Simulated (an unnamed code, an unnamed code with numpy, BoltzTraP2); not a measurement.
## Ba2SO (invented, CuAu-ordered zincblende type): Seebeck coefficient, 300 K against p-type doping, fitted and tested on a withheld row

System: Ba2SO (invented, CuAu-ordered zincblende type), 1 O, 1 S and 2 Ba in the cell, space group P-4m2. Cell as run: a = 4.571, b = 4.571, c = 6.441 Å, angles 90.0, 90.0, 90.0°, 4 atoms. From the study “Band extrema and thermoelectric coefficients of Ba2SO (invented, CuAu-ordered zincblende type)”.

Method: DFT PBE, scalar-relativistic, plane waves, PAW (unnamed code). Settings shared by all rows: cutoff 420 eV. Semilocal functionals usually give gaps that are too small, and light masses that are too light along with them. Spin–orbit coupling is left out, which can shift and split bands of the heavier elements. The structure was built on a prototype and is not known to exist; its stability against other structures was not tested.

Boltzmann transport in rigid bands with a constant relaxation time, without phonon drag. Mean of the diagonal.

Results; the value marked ? is withheld:

| p-type doping (cm⁻³) | Seebeck coefficient, 300 K (μV/K) |
| --- | --- |
| 1.000e17 | 946.5 |
| 1.000e18 | 748.1 |
| 3.000e18 | ? |
| 1.000e19 | 549.6 |
| 3.000e19 | 454.8 |
| 1.000e20 | 350.7 |
| 3.000e20 | 255.4 |
| 1.000e21 | 152.9 |

Q: Choose a law, fit it, and give the withheld Seebeck coefficient, 300 K (p-type doping = 3.000e18 cm⁻³).

**Law.** For a non-degenerate semiconductor the Seebeck coefficient moves by (k/e) ln 10 = 198 μV/K for each decade of carriers, a straight line in log10 n. Only rows with |S| over 200 μV/K (a picked bound, near the onset of degeneracy) and past any maximum of |S| are used. In symbols, S = c0 + c1 log10 n, with Seebeck coefficient, 300 K in μV/K.

**Fit.** Least squares on 6 rows: the means are 18.9923 for log10 n and 550.85 for the value; the sums about the means are Sxx = 8.40871 and Sxy = -1670.9. So c1 = Sxy/Sxx = -198.71 and c0 = 550.85 − c1 × 18.9923 = 4324.82.

| p-type doping (cm⁻³) | log10 n | computed | fit | computed − fit |
| --- | --- | --- | --- | --- |
| 1.000e17 | 17 | 946.5 | 946.75 | -0.25 |
| 1.000e18 | 18 | 748.1 | 748.04 | 0.06 |
| 1.000e19 | 19 | 549.6 | 549.33 | 0.27 |
| 3.000e19 | 19.477 | 454.8 | 454.55 | 0.25 |
| 1.000e20 | 20 | 350.7 | 350.62 | 0.08 |
| 3.000e20 | 20.477 | 255.4 | 255.84 | -0.44 |

The slope is -199 μV/K a decade, 100 % of the non-degenerate 198.

**Prediction.** At p-type doping = 3.000e18 cm⁻³, log10 n = 18.477, so the law predicts 653.26 μV/K. The computed value is 653.4 μV/K, 0.14 above the prediction (under 0.1 % of it). The row lies between fitted rows, so this is an interpolation. The miss is smaller than the rms residual of the fit, 0.26.

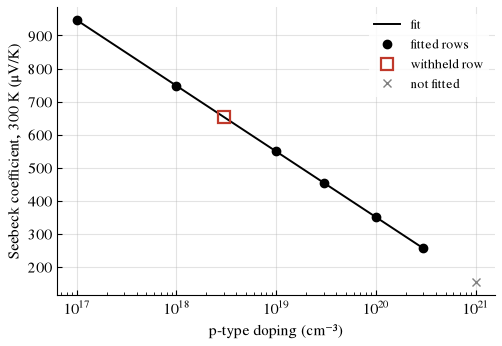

The rows, the fitted law and the withheld row.

Wall times in the study that this comes from, which may hold more runs than are used here (unnamed code, PBE, Ba2SO, 4 atoms, cutoff 420 eV), all on 2 threads of Arm Neoverse V2, shared host:

| run | k-mesh | dense mesh | runs | wall time |
| --- | --- | --- | --- | --- |
| SCF | 4×4×4 | – | 1 | 3.3 s |
| cell relaxation | 4×4×4 | – | 1 | 22 s |
| cell relaxation | 6×6×4 | – | 2 | 24 to 32 s each |
| SCF, dense-mesh levels and bands, from a saved state | 6×6×4 | 12×12×10 | 1 | 34 s |
| SCF and states at listed k-points, from a saved state | 6×6×4 | – | 2 | 7.6 to 29 s each |

[Hosts, paths, dates, database ids (printed as entryN), source tags and the programs' standing remarks are cut or masked in the printed files.]
